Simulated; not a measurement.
# Zirconium, diamond: HSE06 at the PBE geometry

How do the levels change when part of the exchange is made exact, and what does it cost? Spin polarisation is left out. The cell comes from an earlier PBE relaxation. Exact exchange is dear, so the k-mesh is coarse, and PBE is run on the same mesh for comparison.

Method: DFT, plane waves (420 eV) with PBE-made PAW files, scalar-relativistic; functionals as named at each step.

## Step 1: The system as given

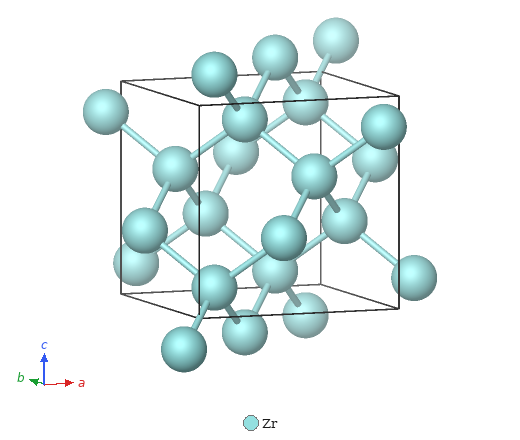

Start, viewed slightly off an axis; zirconium light teal. The conventional cell is drawn; the run uses a primitive one. Any atoms on the faces are drawn again on the opposite ones, and bonded neighbours outside are added.

As a file:

```
Zr
1.0
     0.00000    3.14432    3.14432
     3.14432    0.00000    3.14432
     3.14432    3.14432    0.00000
Zr
2
Direct
  0.12500 0.12500 0.12500
  0.87500 0.87500 0.87500
```

## Step 2: PBE, coarse mesh

The run with PBE.

Contents of input.yaml:

```yaml
crystal:
  lattice:
    - [0.0, 3.1443159546, 3.1443159546]
    - [3.1443159546, 0.0, 3.1443159546]
    - [3.1443159546, 3.1443159546, 0.0]
  atoms:
    - { symbol: Zr, position: [0.125, 0.125, 0.125] }
    - { symbol: Zr, position: [0.875, 0.875, 0.875] }
hamiltonian:
  xc: pbe
  pseudopotentials:
    kind: paw
    paw:
      Zr: "pseudopotentials/Zr.paw"
basis:
  ecutwfc: 420
  fft_grid_basis: typed
kpoints:
  mp_grid: { grid: [5, 5, 5], shift: [0, 0, 0] }
magnetization:
  spin_polarized: false
scf:
  occupations: { method: fermi_dirac, width: 0.1 }
```

On the command line:

```bash
$ dft run input.yaml --threads 4 --pin off --max-ram 8192MiB --backend cpu --events-out ev --progress --plain --runs-dir out
```

Log (excerpt; [...] marks lines left out):

```text
Warning: RAYON_NUM_THREADS=4 ignored (pool sized by the plan → 4); use --threads N
[...]
Pseudopotentials: kind: paw
Pseudopotential: Zr, paw, valence charge 12, recommended cutoff 420 eV (normal), <dir>
Functional definition: PBE
[...]
Crystal: 2 atoms, lattice volume = 62.174 Å³
Basis set: ecut = 420 eV, 1243 PW (Γ)
Bands: 16, of which v1, the nominal top of the filled ones, is band 12 counted from 1 (11 counted from 0)
Symmetry: 48 space group operations
Space group: Fd-3m (ITA 227), of the structure as read, at distance tolerance 4.0e-5 Å
k-points: 10 of 125
[...]
SCF iter   1: F=—  HF=-8362.949429 eV  |F-HF|=—  |Δ(HF+E_count)|=         —  Δρ=7.92e-3  dr2=3.20e-2  ethr=1.77e-3  ⟨swp⟩=4.4  Hψ=680  notcnv=0
[...]
SCF iter   6: F=-8362.948758 eV  HF=-8362.948758 eV  |F-HF|=6.25e-8  |Δ(HF+E_count)|=   1.09e-6  Δρ=1.22e-5  dr2=7.79e-8  ethr=4.17e-10  ⟨swp⟩=1.3  Hψ=409  notcnv=0
[...]
SCF converged after 6 iterations
Free energy (F): -8362.948758 eV
[...]
E sigma→0 (E₀):  -8362.865909 eV
Entropy (-TS):   -0.165699 eV (-82.849 meV/atom)
Fermi energy:    9.300312 eV
[...]
```

It took 0.31 s on 4 threads of Arm Neoverse V1, shared host; peak memory 0.29 GiB.

## Step 3: HSE06 on the coarse mesh

The run with HSE06.

Edit input.yaml of step 2 so:

```diff
@@ -9,3 +9,3 @@
 hamiltonian:
-  xc: pbe
+  xc: hse06
   pseudopotentials:
```

On the command line:

```bash
$ dft run input.yaml --threads 4 --pin off --max-ram 8192MiB --backend cpu --events-out ev --progress --plain --runs-dir out
```

Log (excerpt; [...] marks lines left out):

```text
Warning: RAYON_NUM_THREADS=4 ignored (pool sized by the plan → 4); use --threads N
[...]
[... 2 set-up lines as earlier in the session ...]
Functional definition: HSE06
[...]
Crystal: 2 atoms, lattice volume = 62.174 Å³
Basis set: ecut = 420 eV, 1243 PW (Γ)
Bands: 16, of which v1, the nominal top of the filled ones, is band 12 counted from 1 (11 counted from 0)
[... 2 set-up lines as earlier in the session ...]
k-points: 10 of 125
[...]
SCF iter   1: F=—  HF=-8362.953301 eV  |F-HF|=—  |Δ(HF+E_count)|=         —  Δρ=8.28e-3  dr2=3.78e-2  ethr=1.77e-3  ⟨swp⟩=5.4  Hψ=637  notcnv=0
[...]
Frozen-core exchange: fock
[...]
SCF 2 stopped early in 8 iterations: F = -8366.497678 eV  dr2 = 8.13e-6
hybrid outer 1: dexx = +3.791e-2 eV, tail = 3.64e-5 eV
[...]
Frozen-core exchange: fock
[...]
SCF iter   3: F=-8366.497447 eV  HF=-8366.497447 eV  |F-HF|=8.30e-9  |Δ(HF+E_count)|=   2.19e-7  Δρ=7.52e-6  dr2=2.23e-8  ethr=7.07e-11  ⟨swp⟩=3.8  Hψ=771  notcnv=0
[...]
hybrid outer 2: dexx = +1.621e-6 eV, tail = 5.69e-8 eV, Δε = 1.50e-3 eV (about 7.68e-5 eV left of the loop's levels)
hybrid SCF converged: 2 outer / 11 inner (+8 warm-up), last move |dexx| = 1.62e-6 eV, tail = 5.69e-8 eV
Stability not checked: this state was not tested for a lower state beside it, because the functional holds exact exchange (a hybrid, or Hartree-Fock), whose exchange loop this test does not read (fock_operator; see scf.lower_state_search)
Free energy (F): -8366.497447 eV
Frozen-core exchange: fock
[...]
E sigma→0 (E₀):  -8366.441587 eV
Entropy (-TS):   -0.111720 eV (-55.860 meV/atom)
Fermi energy:    9.405998 eV
[...]
--- Band table (eV; the first three rows and the last of 10) ---
  k-point 0: bands = ["-43.3943", "-42.7851", "-20.3640", "-20.3640", "-20.3640", "-19.3255", "-19.3255", "-19.3255", "4.5030", "8.2031", "8.2031", "9.5057", "9.5057", "9.5057", "11.7048", "11.7048"]
[...]
```

It took 5.8 s on 4 threads of Arm Neoverse V1, shared host; peak memory 1.1 GiB.

## Step 4: Side by side

| functional | gap on the mesh | Fermi energy (eV) | SCF cycles | exchange loops | CPU time |
| --- | --- | --- | --- | --- | --- |
| PBE | none (levels filled in part) | 9.300 | 6 | - | 0.76 s |
| HSE06 | none (levels filled in part) | 9.406 | 19 | 2 | 19 s |

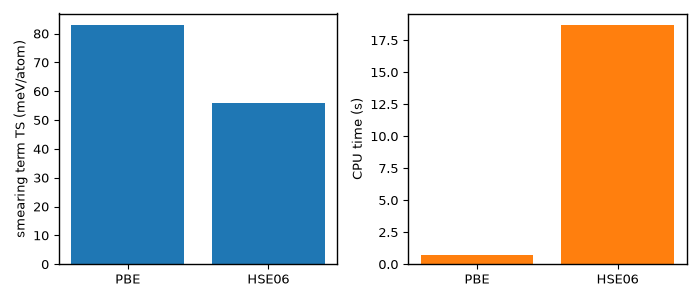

Smearing term and CPU time by functional.

## Step 5: What came out

| quantity | value |
| --- | --- |
| PBE: gap | none (levels filled in part) |
| HSE06: gap | none (levels filled in part) |
| HSE06: SCF cycles, exchange loops | 19, 2 |
| HSE06: CPU time over that of PBE | 25 |
| HSE06: relative to hcp | +2809 meV/atom |

Neither PBE nor HSE06 shows a clean gap on this mesh. HSE06 cost 25 times the CPU time of PBE. HSE06 needed 2 outer loops of the exchange operator. To compare with dense-mesh energies, the change of PBE from this mesh and smearing to its dense run (-0.1 meV/atom, from a run not shown) is added. Under HSE06 it lies 2809 meV/atom above hcp (computed apart in the same way); on such meshes a few tens of meV are uncertain for metals. Absolute energies differ from functional to functional, by eV per atom at times, and say nothing by themselves.
